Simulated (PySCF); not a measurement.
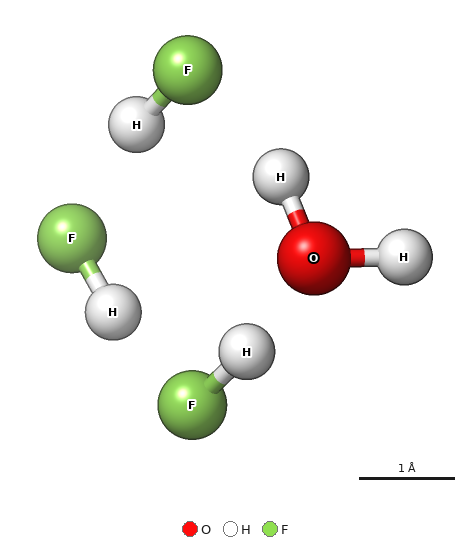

*The structure (ball-and-stick view, seen at a tilt).*

Bond lengths as drawn: F–H 0.96 to 1.00 Å and H–O 0.96 to 0.98 Å.

## H5OF3: spin–spin coupling calculation

System: H5OF3.
Method: B3LYP/pcJ-1 indirect spin-spin coupling, non-relativistic, gas phase (PySCF 2.14.0).

The geometry comes from this level: PBE0-D3(BJ)/def2-TZVPD.

Input
```
{"job": {"kind": "j", "xc": "B3LYP", "basis": "pcJ-1"}, "charge": 0, "multiplicity": 1, "parts": [{"atoms": "0-2", "charge": 0, "multiplicity": 1}, {"atoms": "3-4", "charge": 0, "multiplicity": 1}, {"atoms": "5-6", "charge": 0, "multiplicity": 1}, {"atoms": "7-8", "charge": 0, "multiplicity": 1}]}
O      0.388225     0.489586    -0.336527
H      0.912265    -0.219859     0.088594
H     -0.179729     0.067950    -0.987403
F      2.323925    -1.091105     0.638704
H      3.047909    -0.544474     0.338180
F      2.151831     1.924387    -1.186105
H      1.366910     1.388619    -0.880541
F      3.953391     0.549170    -0.292659
H      3.326866     1.172527    -0.686785
```

The first line tells a small driver script what to run in PySCF; the rest is the geometry in Å.

Command:
```bash
OMP_NUM_THREADS=1 python <driver script> task.json out
```

Output
```
coarse grid: 7448 points
cycle   1  E = -377.6425228701  dE = -3.149e-02  |g| = 1.002e+00  |ddm| = 1.609e+00
cycle   2  E = -377.5475732591  dE =  9.495e-02  |g| = 1.321e+00  |ddm| = 9.698e-01
cycle   3  E = -377.7902940413  dE = -2.427e-01  |g| = 5.102e-02  |ddm| = 5.556e-01
cycle   4  E = -377.7904851323  dE = -1.911e-04  |g| = 3.789e-02  |ddm| = 3.662e-02
cycle   5  E = -377.7906898431  dE = -2.047e-04  |g| = 5.844e-03  |ddm| = 1.744e-02
cycle   6  E = -377.7906941392  dE = -4.296e-06  |g| = 1.345e-03  |ddm| = 2.725e-03
final grid: 72880 points
cycle   7  E = -377.8260144253  dE = -1.951e-04  |g| = 3.904e-03  |ddm| = 1.414e-02
cycle   8  E = -377.8260133613  dE =  1.064e-06  |g| = 4.466e-03  |ddm| = 3.316e-03
cycle   9  E = -377.8260161028  dE = -2.742e-06  |g| = 6.308e-04  |ddm| = 2.042e-03
cycle  10  E = -377.8260161552  dE = -5.244e-08  |g| = 8.846e-05  |ddm| = 2.615e-04
cycle  11  E = -377.8260161559  dE = -6.737e-10  |g| = 4.931e-05  |ddm| = 5.137e-05
cycle  12  E = -377.8260161562  dE = -2.985e-10  |g| = 5.578e-06  |ddm| = 2.019e-05
converged SCF energy = -377.8260161562

Indirect spin-spin couplings (Hz)
  i      j    bonds     total        FC       PSO       DSO        SD
  0 O    1 H    1    -86.225   -78.190    -7.883    -0.278     0.126
  0 O    2 H    1    -86.440   -74.111   -11.969    -0.192    -0.168
  0 O    3 F   99     -5.262    -8.561     5.155    -0.020    -1.836
  0 O    4 H   99      0.377     0.346     0.001     0.014     0.015
  0 O    5 F   99    -49.622   -56.276    10.105    -0.020    -3.432
  0 O    6 H   99      1.644     1.778     1.016    -0.781    -0.368
  0 O    7 F   99      0.824     0.470     0.330     0.031    -0.007
  1 H    2 H    2     -7.468    -8.829     6.851    -6.164     0.674
  1 H    3 F   99    -39.870   -42.230    -4.898     3.924     3.333
  1 H    5 F   99     -5.420    -5.787     0.909    -0.577     0.034
  1 H    6 H   99     -0.593    -0.859    -0.585     0.660     0.191
  1 H    7 F   99      0.218    -0.079     0.093     0.539    -0.335
  2 H    3 F   99     -1.076    -0.708     0.405    -1.017     0.244
  2 H    4 H   99     -0.222    -0.008     1.367    -1.585     0.005
  2 H    5 F   99     -1.335    -1.555     0.915    -1.474     0.779
  2 H    6 H   99     -0.295    -0.420     1.071    -1.101     0.154
  3 F    4 H    1    383.199   263.640   127.885     2.159   -10.485
  3 F    5 F   99     -5.774    -3.483    -2.044    -0.273     0.025
  3 F    7 F   99    -51.791     0.425   -81.327    -0.022    29.133
  3 F    8 H   99     -2.081    -2.594     1.106    -0.413    -0.181
  4 H    7 F   99    -60.115   -63.750    -4.726     5.116     3.246
  5 F    6 H    1    282.536   206.703    84.629     2.671   -11.467
  5 F    7 F   99    -24.432    36.129   -93.854    -0.005    33.297
  5 F    8 H   99    -65.845   -69.634    -4.049     5.320     2.517
  6 H    7 F   99     -2.622    -2.931     0.922    -0.388    -0.226
  6 H    8 H   99     -0.170    -0.175    -1.122     1.092     0.035
  7 F    8 H    1    363.834   261.633   110.839     2.486   -11.124

== part 1 alone, relaxed ==
coarse grid: 2328 points
cycle   1  E = -76.3259350186  dE =  1.388e-02  |g| = 7.133e-01  |ddm| = 9.771e-01
cycle   2  E = -76.2352865631  dE =  9.065e-02  |g| = 1.027e+00  |ddm| = 8.169e-01
cycle   3  E = -76.4126874356  dE = -1.774e-01  |g| = 2.627e-02  |ddm| = 4.963e-01
cycle   4  E = -76.4127945168  dE = -1.071e-04  |g| = 4.481e-03  |ddm| = 1.217e-02
cycle   5  E = -76.4127971151  dE = -2.598e-06  |g| = 3.970e-04  |ddm| = 1.735e-03
final grid: 21952 points
cycle   6  E = -76.4283511076  dE = -4.342e-05  |g| = 1.629e-03  |ddm| = 4.687e-03
cycle   7  E = -76.4283510456  dE =  6.204e-08  |g| = 1.314e-03  |ddm| = 1.060e-03
cycle   8  E = -76.4283512763  dE = -2.307e-07  |g| = 5.564e-04  |ddm| = 8.005e-04
cycle   9  E = -76.4283513223  dE = -4.595e-08  |g| = 5.951e-06  |ddm| = 2.329e-04
cycle  10  E = -76.4283513223  dE = -6.338e-12  |g| = 1.161e-06  |ddm| = 4.176e-06
converged SCF energy = -76.4283513223

Indirect spin-spin couplings (Hz)
  i      j    bonds     total        FC       PSO       DSO        SD
  0 O    1 H    1    -70.241   -56.614   -13.275    -0.065    -0.287
  0 O    2 H    1    -70.243   -56.616   -13.275    -0.065    -0.287
  1 H    2 H    2     -7.609   -10.001     8.721    -7.164     0.835

== part 2 alone, relaxed ==
coarse grid: 1712 points
cycle   1  E = -100.3928286847  dE = -3.110e-02  |g| = 5.287e-01  |ddm| = 6.930e-01
cycle   2  E = -100.3652771077  dE =  2.755e-02  |g| = 7.305e-01  |ddm| = 5.191e-01
cycle   3  E = -100.4351622601  dE = -6.989e-02  |g| = 2.144e-02  |ddm| = 2.799e-01
cycle   4  E = -100.4352267838  dE = -6.452e-05  |g| = 4.187e-03  |ddm| = 1.050e-02
cycle   5  E = -100.4352287775  dE = -1.994e-06  |g| = 7.839e-05  |ddm| = 1.451e-03
final grid: 16976 points
cycle   6  E = -100.4417513522  dE = -4.265e-05  |g| = 2.774e-03  |ddm| = 5.266e-03
cycle   7  E = -100.4417507924  dE =  5.598e-07  |g| = 3.437e-03  |ddm| = 2.301e-03
cycle   8  E = -100.4417522697  dE = -1.477e-06  |g| = 1.360e-04  |ddm| = 1.289e-03
cycle   9  E = -100.4417522716  dE = -1.885e-09  |g| = 9.680e-06  |ddm| = 4.643e-05
cycle  10  E = -100.4417522716  dE = -1.361e-11  |g| = 9.675e-07  |ddm| = 5.138e-06
converged SCF energy = -100.4417522716

Indirect spin-spin couplings (Hz)
  i      j    bonds     total        FC       PSO       DSO        SD
  0 F    1 H    1    362.286   150.986   218.152     0.319    -7.171
```

Key numbers

| quantity | value |
| --- | --- |
| outcome | converged |
| total energy | −377.826016 hartree |
| HOMO | −10.31 eV |
| LUMO | 0.15 eV |
| dipole moment | 2.88 D |
| hardware | 1 CPU thread, shared host |
| wall time | 30 s |
| peak memory | 0.72 GiB |

Hardware used: one thread of Arm Neoverse N1. The machine was shared with other jobs.
